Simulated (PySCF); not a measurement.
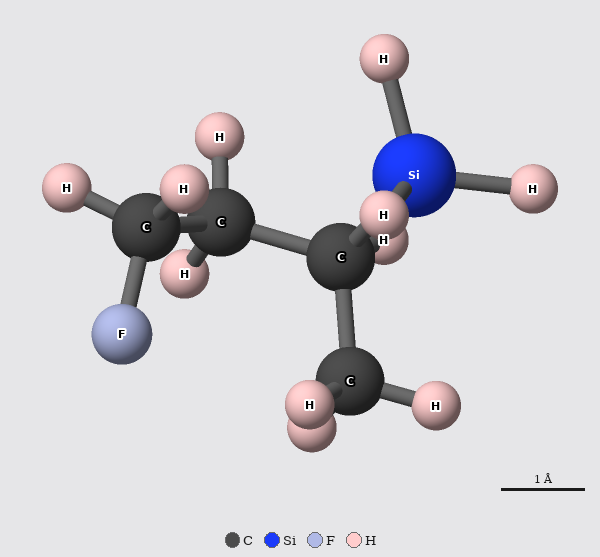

**Figure 1.** The structure (ball-and-stick view, seen at a tilt).

Run report: C4H11FSi, NMR shielding calculation

The run: NMR shielding calculation of C4H11FSi, SMILES C[C@H]([SiH3])CCF. Method and program: GIAO PBE0/pcSseg-1 NMR shielding, non-relativistic, gas phase (PySCF 2.14.0).

The geometry comes from this level: GFN2-xTB. Figures and captions count atoms from 1; the log counts them from 0 in places.

The input
```
{"job": {"xc": "PBE0", "basis": "pcSseg-1", "kind": "nmr", "pop": false}, "charge": 0, "multiplicity": 1}
C      0.084656    -1.707759     0.120633
C      0.381124    -0.395042    -0.602114
Si     1.826270     0.539201     0.232742
C     -0.885426     0.449650    -0.782643
C     -1.457960     1.053126     0.491474
F     -2.043021     0.100876     1.292492
H      0.974563    -2.333449     0.150346
H     -0.703057    -2.260366    -0.390928
H     -0.239218    -1.530419     1.142260
H      0.709359    -0.654702    -1.616890
H      1.651229     0.602967     1.684939
H      3.064911    -0.181279    -0.064404
H      1.894224     1.897484    -0.315370
H     -0.666340     1.281431    -1.456075
H     -1.665602    -0.161297    -1.247333
H     -2.248921     1.774324     0.256223
H     -0.683790     1.537286     1.094737
```

The first line tells a small driver script what to run in PySCF; the rest is the geometry in Å.

Run as:
```bash
OMP_NUM_THREADS=1 python <driver script> task.json out
```

What the program printed
```
coarse grid: 13880 points
cycle   1  E = -547.8165353731  dE =  3.185e-01  |g| = 5.206e-01  |ddm| = 3.403e+00
cycle   2  E = -547.7854840844  dE =  3.105e-02  |g| = 6.893e-01  |ddm| = 8.951e-01
cycle   3  E = -547.8704361350  dE = -8.495e-02  |g| = 4.950e-02  |ddm| = 5.246e-01
cycle   4  E = -547.8707637381  dE = -3.276e-04  |g| = 2.455e-02  |ddm| = 4.315e-02
cycle   5  E = -547.8708900083  dE = -1.263e-04  |g| = 5.310e-03  |ddm| = 2.126e-02
cycle   6  E = -547.8708957365  dE = -5.728e-06  |g| = 1.513e-03  |ddm| = 5.732e-03
final grid: 127456 points
cycle   7  E = -547.9137472812  dE = -3.673e-05  |g| = 9.321e-03  |ddm| = 2.562e-02
cycle   8  E = -547.9137315009  dE =  1.578e-05  |g| = 1.259e-02  |ddm| = 1.810e-02
cycle   9  E = -547.9137685975  dE = -3.710e-05  |g| = 7.749e-04  |ddm| = 1.026e-02
cycle  10  E = -547.9137686901  dE = -9.261e-08  |g| = 2.452e-04  |ddm| = 7.206e-04
cycle  11  E = -547.9137686995  dE = -9.371e-09  |g| = 5.312e-05  |ddm| = 2.008e-04
cycle  12  E = -547.9137687000  dE = -5.095e-10  |g| = 2.011e-05  |ddm| = 5.845e-05
```

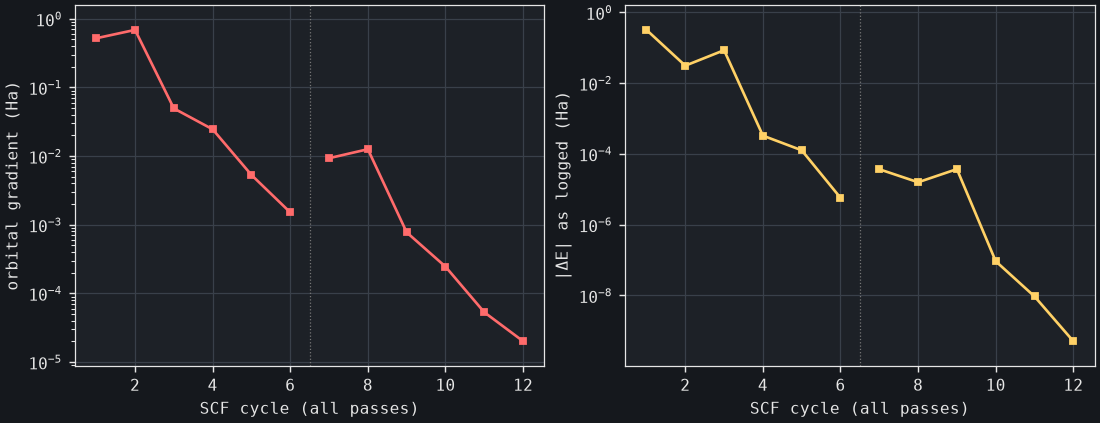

**Figure 2.** Convergence of the self-consistent field: orbital gradient and size of the energy change against the SCF cycle. The dotted line marks the change from a coarse to the final integration grid. The first 6 cycles use a coarse grid, the final grid takes over at cycle 7, and the field converges after 12 cycles in all.

```
converged SCF energy = -547.9137687000

GIAO shielding tensors (ppm)
atom      isotropic    diamagn.    paramagn.     s11        s22        s33       span
  0 C      166.037     247.391     -81.354    153.244    160.921    183.944     30.700
  1 C      166.940     250.084     -83.144    160.266    162.960    177.593     17.327
  2 Si     415.548     880.550    -465.002    379.830    396.678    470.135     90.305
  3 C      146.763     249.110    -102.347    138.158    148.528    153.604     15.446
  4 C       99.848     241.735    -141.887     60.606     85.328    153.610     93.004
  5 F      412.923     474.324     -61.401    371.703    408.885    458.181     86.477
  6 H       30.513      30.081       0.432     25.615     28.449     37.476     11.861
  7 H       30.392      30.292       0.101     26.508     27.677     36.992     10.483
  8 H       30.165      30.933      -0.768     26.063     29.568     34.864      8.801
  9 H       30.258      32.225      -1.967     26.303     27.849     36.623     10.319
 10 H       27.786      29.823      -2.037     24.606     26.507     32.244      7.638
 11 H       27.885      29.571      -1.686     24.596     25.683     33.377      8.781
 12 H       27.949      29.819      -1.870     24.552     25.951     33.344      8.792
 13 H       30.086      31.609      -1.523     25.515     28.674     36.068     10.553
 14 H       29.543      31.027      -1.484     25.599     28.033     34.996      9.398
 15 H       26.767      27.976      -1.209     21.654     27.145     31.502      9.848
 16 H       26.872      29.922      -3.050     23.305     27.747     29.564      6.259
```

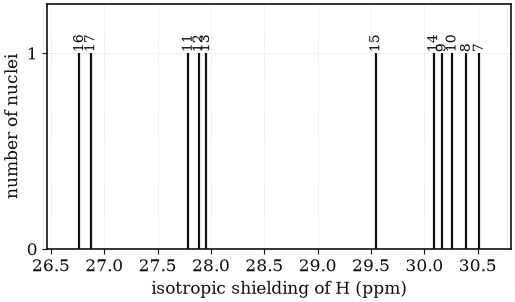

**Figure 3.** Isotropic shieldings of the hydrogen nuclei in this fixed geometry, labelled by atom number; shielding grows to the right, so chemical shift grows to the left. The least shielded is H16 (26.8 ppm), the most shielded H7 (30.5 ppm).

Results in brief

- outcome: converged
- total energy: −547.913769 hartree
- HOMO: −8.28 eV
- LUMO: 0.82 eV
- dipole moment: 1.57 D
- isotropic shielding, C: 99.8 to 166.9 ppm
- isotropic shielding, Si: 415.5 ppm
- isotropic shielding, F: 412.9 ppm
- isotropic shielding, H: 26.8 to 30.5 ppm
- hardware: 1 CPU thread, shared host
- wall time: 16 s
- peak memory: 0.76 GiB

Hardware used: one thread of Arm Neoverse V1. The machine was shared with other jobs.
